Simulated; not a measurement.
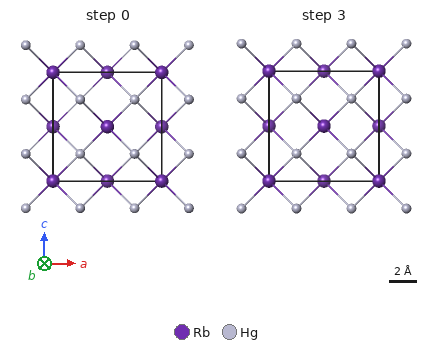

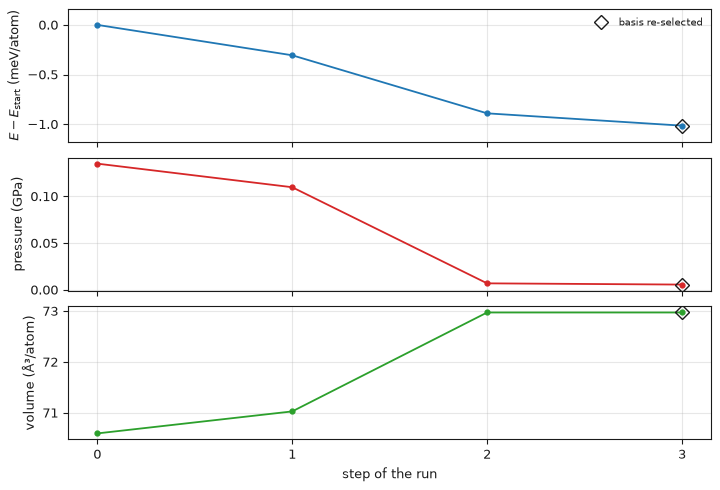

First and last geometry of a relaxation of solid RbHg (a generated structure, set up in F-43m), with the history of the run. Style: ball-and-stick. Shown: the conventional cell (4 times the calculation's cell), along the b axis. Lengths and directions refer to the drawn axes.

Theory: DFT PBE, scalar-relativistic, plane waves, PAW. Settings: plane-wave cutoff 420 eV; k-point mesh 12 × 12 × 12; occupations gaussian; smearing width 0.1 eV; no spin polarisation; cell and atoms relaxed; force threshold 0.01 eV/Å; at most 80 steps.

Q: What do the curves and the structures tell?

A: It converged. The energy falls by 1.0 meV per atom in 2 accepted moves (3 points after the start). All forces vanish by symmetry, so only the cell relaxes. The pressure goes from 0.13 to 0.01 GPa. At 1 point the geometry stayed and the basis and grid were re-selected for the new cell (energy shift of 0.1 meV per atom at most each time). No atom moves by more than 0.005 Å relative to the cell. Cell: a = b = c 8.266 → 8.358 Å (+1.1 %). Volume +3.4 %. Near-neighbour distances that change, for instance: Hg–Rb 3.579 → 3.619 Å. The space group stays F-43m (No. 216).

Timing: the PBE cell relaxation behind this (2 atoms in its input) took 2.5 min of wall time on one thread of Arm Neoverse N1, with a peak memory of 0.52 GiB. Launch command: `dft run input.yaml --threads 1 --pin off --max-ram 2560MiB --backend cpu --events-out ev --progress --plain --runs-dir out`. The host was shared, so the time is rough. The program was a development build.
